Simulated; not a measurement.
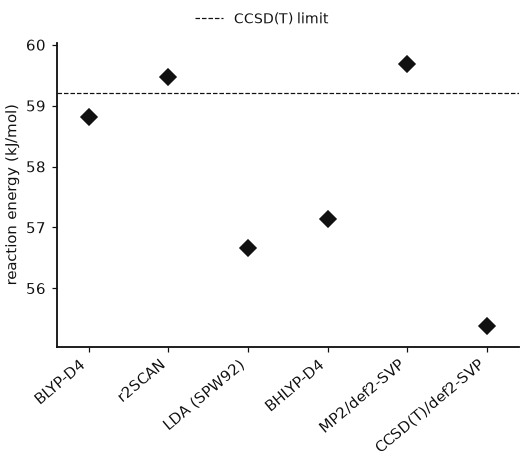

Electronic reaction energy of SiPH₅SO (O[SiH2]PS) + AlH₃S₂O ([OH][Al]([SH])[SH]) → SiPH₅O₂ (O[SiH2]PO) + AlH₃S₃ ([SH][Al]([SH])[SH]) (SMILES in brackets) at several levels (functionals in def2-TZVPP unless a basis is named), isolated molecules at PBE0-D4 triple-zeta geometries, minima by their frequencies, no zero-point or thermal terms. The line is frozen-core CCSD(T) at the basis limit (MP2 extrapolated from triple and quadruple zeta, plus CCSD(T) less MP2 in a smaller set). No dispersion term is added to r2SCAN. The distance of MP2/def2-SVP and CCSD(T)/def2-SVP to the limit includes basis error.

### Which level comes closest to the line (CCSD(T) limit), and which misses most?

Closest r2SCAN (59.5 kJ/mol), against 59.2 kJ/mol; farthest CCSD(T)/def2-SVP (55.4 kJ/mol).

### Give the values.

| level | kJ/mol | less CCSD(T) limit |
| --- | --- | --- |
| BLYP-D4 | 58.8 | −0.4 |
| r2SCAN | 59.5 | 0.3 |
| LDA (SPW92) | 56.7 | −2.6 |
| BHLYP-D4 | 57.1 | −2.1 |
| MP2/def2-SVP | 59.7 | 0.5 |
| CCSD(T)/def2-SVP | 55.4 | −3.8 |
| CCSD(T) limit | 59.2 | 0.0 |

Caveats: one conformer of each flexible molecule.
